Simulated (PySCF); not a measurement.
# C4H8F2: NMR shielding calculation

- system: C4H8F2, SMILES CCCC(F)F
- method: GIAO PBE0/pcSseg-1 NMR shielding, non-relativistic, gas phase (PySCF 2.14.0)

The geometry comes from this level: GFN2-xTB, NEB image 0 of 0 to 8. It belongs to a series of runs on one base structure; here: NEB image 0 of 0 to 8. Figures and captions count atoms from 1; the log counts them from 0 in places.

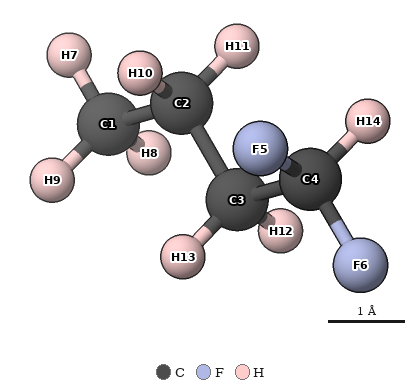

Figure 1. The structure (ball-and-stick view, seen at a tilt; atoms are numbered from 1 in the order of the input).

**Input**
```
{"job": {"kind": "nmr", "xc": "PBE0", "basis": "pcSseg-1", "pop": false}, "charge": 0, "multiplicity": 1}
C      1.858400     0.398600    -0.344200
C      0.449000     0.645200     0.177400
C     -0.390600    -0.629600     0.126900
C     -1.796700    -0.391900     0.646900
F     -2.464600     0.491400    -0.136900
F     -2.522800    -1.538700     0.618400
H      2.441100     1.315000    -0.309300
H      2.363200    -0.352700     0.258600
H      1.829000     0.050200    -1.373500
H     -0.036000     1.415200    -0.425200
H      0.497900     1.006100     1.207200
H      0.063700    -1.413800     0.734900
H     -0.465200    -0.989500    -0.901200
H     -1.827200    -0.006000     1.678000
```

The first line tells a small driver script what to run in PySCF; the rest is the geometry in Å.

Launch command:
```bash
OMP_NUM_THREADS=1 python <driver script> task.json out
```

**What the program printed**
```
coarse grid: 11480 points
cycle   1  E = -356.3819738573  dE =  5.570e-01  |g| = 6.992e-01  |ddm| = 3.035e+00
cycle   2  E = -356.3183064080  dE =  6.367e-02  |g| = 9.679e-01  |ddm| = 9.274e-01
cycle   3  E = -356.4689086379  dE = -1.506e-01  |g| = 5.863e-02  |ddm| = 5.380e-01
cycle   4  E = -356.4694519962  dE = -5.434e-04  |g| = 2.947e-02  |ddm| = 5.773e-02
cycle   5  E = -356.4696454934  dE = -1.935e-04  |g| = 4.272e-03  |ddm| = 2.509e-02
cycle   6  E = -356.4696493277  dE = -3.834e-06  |g| = 1.181e-03  |ddm| = 4.185e-03
final grid: 111016 points
cycle   7  E = -356.5199680883  dE = -4.029e-05  |g| = 7.991e-03  |ddm| = 2.180e-02
cycle   8  E = -356.5199607544  dE =  7.334e-06  |g| = 1.023e-02  |ddm| = 1.317e-02
cycle   9  E = -356.5199829902  dE = -2.224e-05  |g| = 8.522e-04  |ddm| = 7.093e-03
cycle  10  E = -356.5199830998  dE = -1.096e-07  |g| = 2.282e-04  |ddm| = 6.988e-04
cycle  11  E = -356.5199831078  dE = -7.955e-09  |g| = 5.542e-05  |ddm| = 1.478e-04
cycle  12  E = -356.5199831084  dE = -6.545e-10  |g| = 1.365e-05  |ddm| = 4.873e-05
```

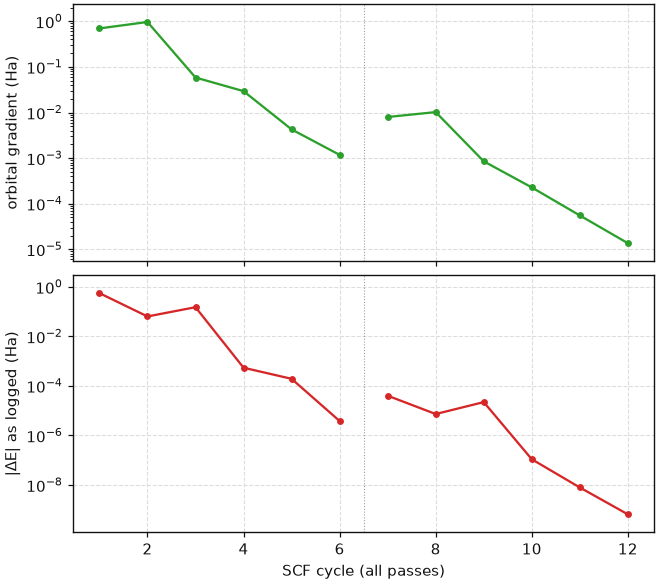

Figure 2. Convergence of the self-consistent field: orbital gradient and size of the energy change against the SCF cycle. The dotted line marks the change from a coarse to the final integration grid. The first 6 cycles use a coarse grid, the final grid takes over at cycle 7, and the field converges after 12 cycles in all.

```
converged SCF energy = -356.5199831084

GIAO shielding tensors (ppm)
atom      isotropic    diamagn.    paramagn.     s11        s22        s33       span
  0 C      170.558     246.190     -75.632    160.592    163.578    187.505     26.912
  1 C      165.641     248.900     -83.259    158.139    167.541    171.243     13.104
  2 C      144.943     250.736    -105.792    123.530    142.653    168.648     45.118
  3 C       62.737     239.930    -177.192     42.259     68.541     77.412     35.153
  4 F      312.334     473.432    -161.098    220.168    335.892    380.943    160.776
  5 F      303.572     469.970    -166.398    199.714    336.347    374.654    174.940
  6 H       30.363      28.480       1.884     25.743     27.604     37.743     11.999
  7 H       30.800      29.622       1.179     26.637     28.866     36.898     10.260
  8 H       30.729      29.806       0.923     26.464     28.971     36.751     10.287
  9 H       30.155      31.697      -1.542     24.803     30.484     35.178     10.376
 10 H       30.482      31.692      -1.210     25.690     29.850     35.906     10.216
 11 H       30.118      31.564      -1.445     25.990     30.177     34.188      8.197
 12 H       29.898      31.523      -1.625     26.436     29.978     33.279      6.843
 13 H       25.665      28.181      -2.516     23.500     24.912     28.584      5.084
```

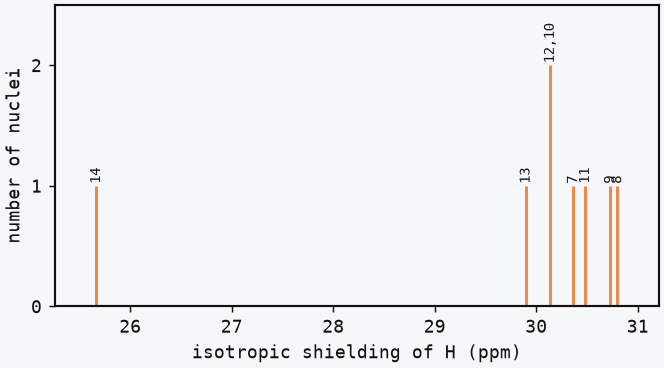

Figure 3. Isotropic shieldings of the hydrogen nuclei in this fixed geometry, labelled by atom number; shielding grows to the right, so chemical shift grows to the left. The least shielded is H14 (25.7 ppm), the most shielded H8 (30.8 ppm).

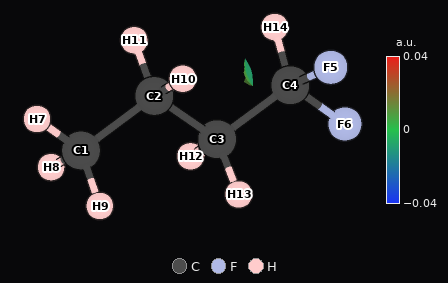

Figure 4. Non-covalent interaction (NCI) plot: the surface where the reduced density gradient is 0.5, for densities under 0.05 a.u., coloured by sign(λ₂)ρ; seen at a tilt.

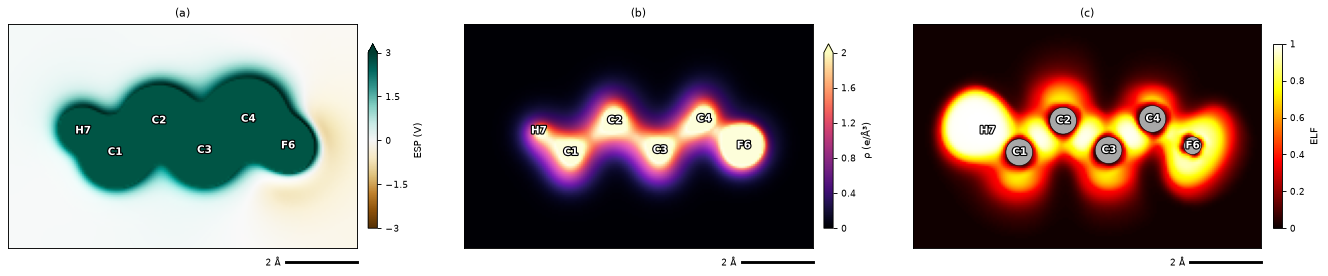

Figure 5. (a) electrostatic potential; (b) total electron density; (c) ELF on the plane of atoms C2, C1 and H7. Grey discs, where drawn, cover atomic cores. C–F (1.36 Å): ρ is about 2.2 e/Å³ halfway, with its minimum of 1.8 e/Å³ about 0.5 Å from C; the ELF peaks at about 0.85 between the atoms, which marks a shared but strongly polarised pair. C–C (1.52 Å): ρ is about 1.8 e/Å³ halfway; the ELF peaks at about 0.95 between the atoms, which marks a covalent bond.

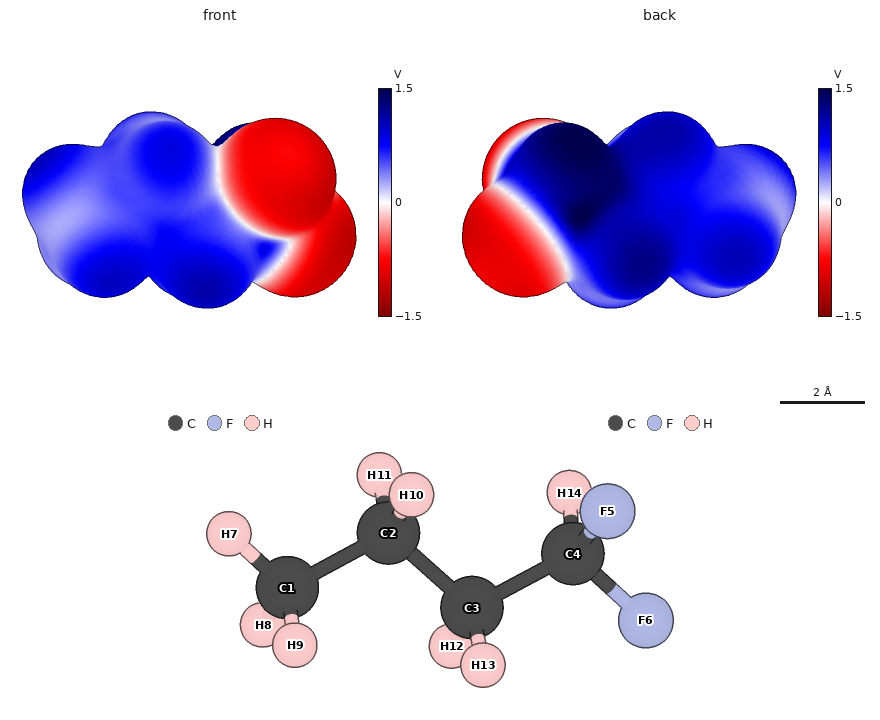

Figure 6. The electrostatic potential painted on the density surface at 0.004 e/bohr³, seen at a tilt and from behind; the colour scale runs from red (negative) to blue (positive). The bare structure is drawn below in the same view.

**Results in brief**

```tsv
quantity	value
outcome	converged
total energy	−356.519983 hartree
HOMO	−9.26 eV
LUMO	1.43 eV
dipole moment	2.33 D
isotropic shielding, C	62.7 to 170.6 ppm
isotropic shielding, F	303.6 to 312.3 ppm
isotropic shielding, H	25.7 to 30.8 ppm
hardware	1 CPU thread, shared host
wall time	53 s
peak memory	0.7 GiB
```

Hardware: one thread of Intel Xeon at 2.5 GHz. The machine was shared with other jobs.
